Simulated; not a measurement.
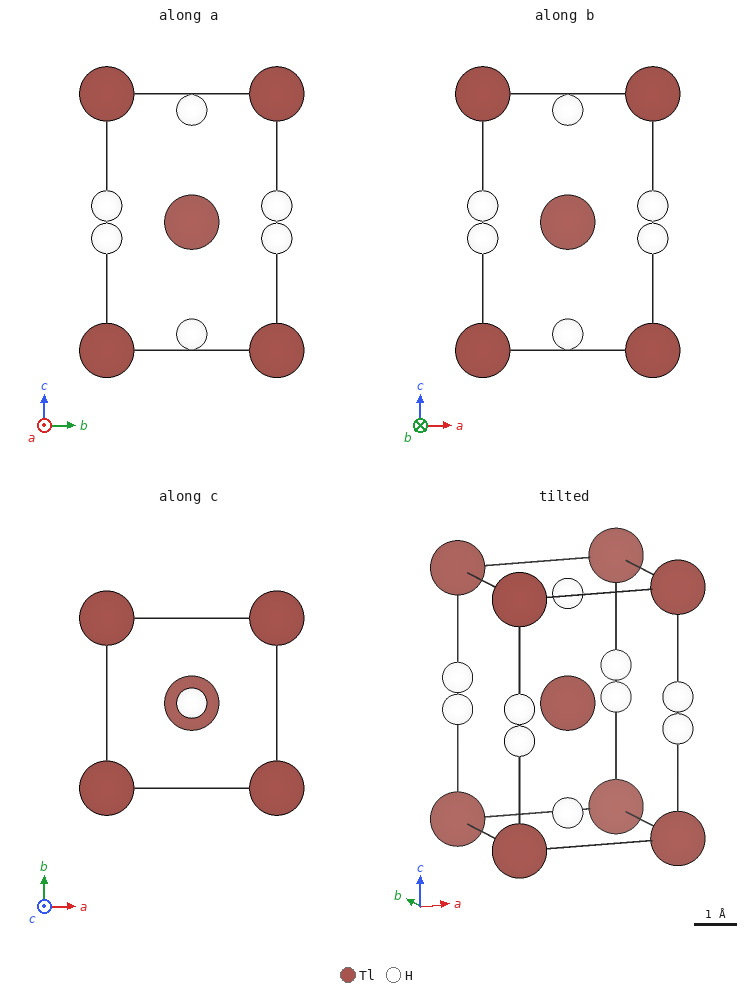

Shown here is a spheres-only view of the crystal, taken along the a axis, along the b axis, along the c axis and slightly off an axis. The parallelepiped is the conventional unit cell.

Lattice parameters: a = 4.103 Å, b = 4.103 Å, c = 6.190 Å, α = 90.00°, β = 90.00°, γ = 90.00°. Put a along x and b in the xy plane.

> Record the structure as a POSCAR file, with free fractional coordinates to two decimals.

```
Tl H
1.0
     4.103    0.000    0.000
     0.000    4.103    0.000
     0.000    0.000    6.190
Tl H
2 4
Direct
  0.00 0.00 0.00
  0.50 0.50 0.50
  0.00 0.00 0.56
  0.50 0.50 0.94
  0.50 0.50 0.06
  0.00 0.00 0.44
```

The initial geometry was a textbook structure type filled with these elements (whether it is the usual form wasn't checked). Earlier steps of the study may have refined or changed the cell and positions. It went into a calculation with the program.

Time and hardware: the PBE single point behind this (6 atoms in its input) needed 6.3 s of wall time on one thread of Arm Neoverse V2, with a peak memory of 0.4 GiB. The host was shared with other jobs. The program was a development build.
